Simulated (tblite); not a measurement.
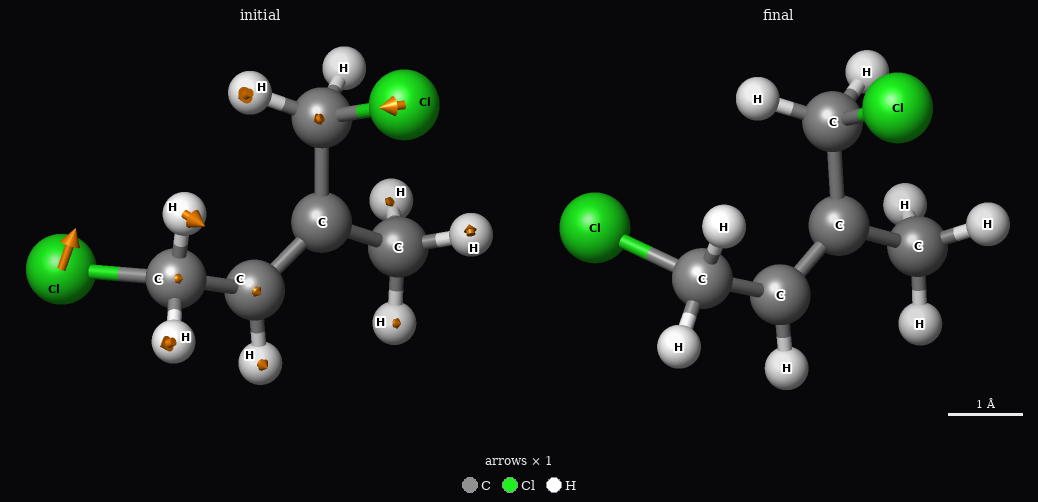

The structure of C₅H₈Cl₂ before (left) and after (right) a relaxation, at one scale. The orange arrows give the displacements, at their true length.

A ball-and-stick model, seen at a tilt.

All numbers below come from tblite, GFN2-xTB geometry optimisation, gas phase. 

### Summarise the run.

Over 93 geometry steps the energy falls by 0.095 eV. The largest move after the best rigid fit is that of a Cl atom, 0.61 Å. Largest moves by element: Cl 0.61 Å, H 0.38 Å, C 0.14 Å. Some distances before and after: C–C 1.360 → 1.332 Å, C–Cl 1.778 → 1.802 Å, C–H 1.076 → 1.088 Å, C–H 1.099 → 1.088 Å. Bond angles that change, for instance: H–C–H 106.5° → 110.1°, C–C–C 127.4° → 124.8°, Cl–C–H 108.8° → 106.2°. Among other motions, groups turn about C–C by about 25°. Cost: 0.61 s on 1 thread of Intel(R) Xeon(R) Platinum 8488C, on a shared host.
